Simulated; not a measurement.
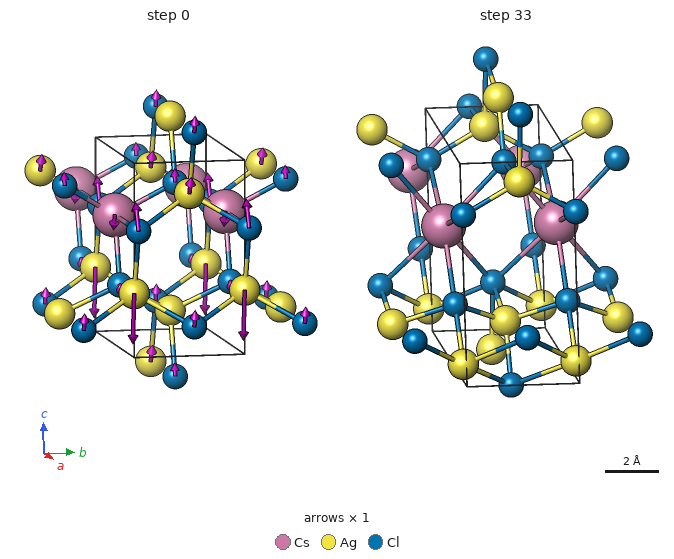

The structure of crystalline CsAg3Cl4 (built on the MgZn3S4-6 type type) before (left) and after (right) a relaxation, at one scale. The purple arrows give the displacements (the part carried along by the change of the cell is left out), at their true length.

A ball-and-stick model of the cell of the calculation, seen slightly off an axis.

Level of theory: DFT, PBEsol, plane waves, PAW. (plane-wave cutoff 420 eV; k-point mesh 4 × 6 × 4; occupations fermi dirac; smearing width 0.03 eV; no spin polarisation; cell and atoms relaxed; force threshold 0.01 eV/Å; at most 120 steps)

**What changed between the two?**

The run was cut off at its time limit before the relaxation converged, so the last structure is only a point on the way. The energy falls by 313 meV per atom in 30 accepted moves (33 points after the start). Largest force component: 2.8 eV/Å at the start, 0.049 eV/Å at the end. Pressure: 5.00 GPa at the start and −0.04 GPa at the end. The line search rejected the trial steps at points 14, 31 of the run, counted from 0. The SCF was repeated once at an unchanged geometry on a basis and grid sized afresh for the cell, which shifted the energy by 0.3 meV per atom at most. The atom that moves furthest relative to the cell is an Ag atom (2.01 Å along [−1 0 −3]). By element the largest moves are Ag 2.01 Å, Cl 1.19 Å, Cs 0.68 Å. Cell: a 7.026 → 6.398 Å (−8.9 %), b 4.290 → 4.372 Å (+1.9 %), c 7.450 → 8.472 Å (+13.7 %), β 90.0° → 109.9°. Volume −0.8 %. Some distances before and after: Ag–Cl 2.626 → 5.724 Å, Ag–Cl 5.015 → 2.943 Å, Ag–Cl 4.941 → 2.881 Å, Cl–Cs 5.029 → 3.493 Å. New near contacts form, among them: Ag–Cl (4.94 → 2.88 Å), Ag–Cl (5.01 → 2.94 Å), Cl–Cs (5.03 → 3.49 Å). Near contacts open, among them: Ag–Cl (2.63 → 5.72 Å). Bond angles that change, for instance: Cs–Cl–Ag 108.4° → 178.6°, Cl–Cs–Cl 109.2° → 165.8°, Ag–Cl–Ag 108.4° → 63.8°. The space group stays Pm (No. 6). The run took 5.7 min on 4 threads of Arm Neoverse V2, on a shared host, peak memory 0.86 GiB.
